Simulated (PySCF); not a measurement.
**Run report: NH3, geometry relaxation**

The run: geometry relaxation of NH3. Method and program: RKS PBE0-D4/def2-TZVP, density fitting (PySCF 2.14.0).

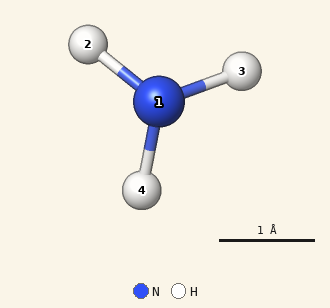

Fig. 1: The input geometry (ball-and-stick view, seen on its broad side; atoms are numbered from 1 in the order of the input). Bond lengths as drawn: H–N 1.01 Å.

The input
```python
import json, numpy as np
from pyscf import gto, scf, dft, mp, cc
EV, BOHR = 27.211386245988, 0.529177210903
mol = gto.M(atom="""
N 0.377436 -0.590830 1.398174
H 1.149123 0.056702 1.499224
H -0.193652 -0.550038 2.232763
H 0.763976 -1.523554 1.325914
""", basis="def2-tzvp", charge=0, spin=0, max_memory=8670, verbose=0)
def mean_field(mol, dm=None):
    mf = dft.RKS(mol, xc="pbe0").density_fit()
    mf.conv_tol = 1e-9; mf.grids.level = 4
    mf.kernel(dm0=dm)
    if not mf.converged: mf = mf.newton().run(mf.mo_coeff, mf.mo_occ)
    assert mf.converged
    return mf
def d4(mol):
    from pyscf.dispersion.dftd4 import DFTD4Dispersion
    real = gto.M(atom=[(mol.atom_pure_symbol(i), mol.atom_coord(i)) for i in range(4)], unit='B', charge=mol.charge, spin=None, basis='def2-svp', verbose=0)
    r = DFTD4Dispersion(real, xc="pbe0", atm=True).get_dispersion(grad=True); return r["energy"], r["gradient"]
def energy_and_gradient(mol, dm=None):
    mf = mean_field(mol, dm); e, g = d4(mol)
    return mf, (mf.e_tot + e) * EV, (mf.nuc_grad_method().kernel()[:4] + g) * EV / BOHR
out = {}
# rational-function steps on a BFGS-updated Hessian; the first Hessian (eV/A^2) comes from GFN2-xTB
H = np.load("h0.npy"); x = mol.atom_coords(unit="A").ravel(); dm = old = None; trust = 0.2; steps = []
for it in range(90):
    mol.set_geom_(x.reshape(-1, 3), unit="A"); mf, e, g = energy_and_gradient(mol, dm); g = g.ravel(); dm = mf.make_rdm1()
    print(f"relax step {it + 1}: E = {e:.6f} eV, largest force component {abs(g).max():.4f} eV/A", flush=True); steps.append([e, x.reshape(-1, 3).tolist(), (-g).reshape(-1, 3).tolist()])
    if abs(g).max() < 0.008: out['converged'] = True; break
    if old is not None:
        s, z = x - old[0], g - old[1]
        if s @ z > 1e-8: H = H + np.outer(z, z) / (s @ z) - np.outer(H @ s, H @ s) / (s @ H @ s)
        trust = max(0.03, trust / 2) if e > old[2] + 1e-4 else min(0.35, trust * 1.3)
    w, V = np.linalg.eigh(H); w = np.maximum(abs(w), 0.08); f = V.T @ g; M = np.diag(np.append(w, 0.0)); M[-1, :-1] = M[:-1, -1] = f
    dx = V @ (-f / (w - np.linalg.eigvalsh(M)[0])); big = np.linalg.norm(dx.reshape(-1, 3), axis=1).max(); dx *= min(1, trust / big)
    old = (x, g, e); x = x + dx
out.update(energy=e, forces=steps[-1][2], positions=steps[-1][1], steps=steps)
out['s2'] = mf.spin_square()[0]; out['nelec'] = mol.nelec
print(f"Total energy {out['energy']:.6f} eV, <S^2> {out['s2']:.4f}")
json.dump(out, open("out.json", "w"), default=float)
```

Launched with:
```bash
OMP_NUM_THREADS=4 python run.py
```

The program's output
```
relax step 1: E = -1537.807133 eV, largest force component 0.1397 eV/A
relax step 2: E = -1537.809255 eV, largest force component 0.0245 eV/A
relax step 3: E = -1537.809356 eV, largest force component 0.0063 eV/A
```

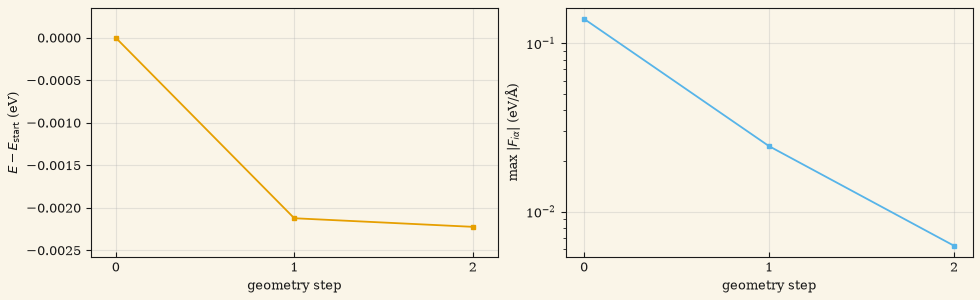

Fig. 2: Progress of the relaxation, step by step (the first geometry is step 0 here and step 1 in the log). The largest move after the best rigid fit is that of N1, 0.014 Å. By element the largest moves are N 0.014 Å, H 0.011 Å. Over 2 geometry steps the energy falls by 0.002 eV. The largest force component goes from 0.14 to 0.0063 eV/Å. (Atoms are counted from 1 in the order of the input.)

```
Total energy -1537.809356 eV, <S^2> 0.0000
```

Trajectory as extended XYZ (Å, eV, eV/Å), 3 frames, from step=1 to step=3
```
4
Properties=species:S:1:pos:R:3:forces:R:3 step=1 energy=-1537.80713
N     0.3774   -0.5908    1.3982   -0.0297  -0.0108  -0.1397
H     1.1491    0.0567    1.4992   -0.0607  -0.0366   0.0827
H    -0.1937   -0.5500    2.2328    0.1035   0.0135   0.0048
H     0.7640   -1.5236    1.3259   -0.0131   0.0339   0.0522
4
Properties=species:S:1:pos:R:3:forces:R:3 step=2 energy=-1537.80925
N     0.3731   -0.5904    1.3881   -0.0245   0.0167  -0.0193
H     1.1449    0.0541    1.5059    0.0006  -0.0163   0.0080
H    -0.1847   -0.5490    2.2321    0.0167  -0.0075  -0.0033
H     0.7637   -1.5225    1.3299    0.0072   0.0071   0.0146
4
Properties=species:S:1:pos:R:3:forces:R:3 step=3 energy=-1537.80936
N     0.3716   -0.5900    1.3851    0.0059  -0.0063  -0.0011
H     1.1444    0.0528    1.5068   -0.0012   0.0003  -0.0003
H    -0.1848   -0.5489    2.2301   -0.0018   0.0006   0.0019
H     0.7656   -1.5216    1.3342   -0.0030   0.0054  -0.0005
```

Key numbers

- outcome: converged
- total energy: −1537.8094 eV
- largest force (length of the vector) at the end: 0.009 eV/Å
- hardware: 4 threads of Arm Neoverse V1, 23 GiB of memory available, shared host
- wall time: 2.6 s (CPU time 6.3 s)
- peak memory: 0.51 GiB
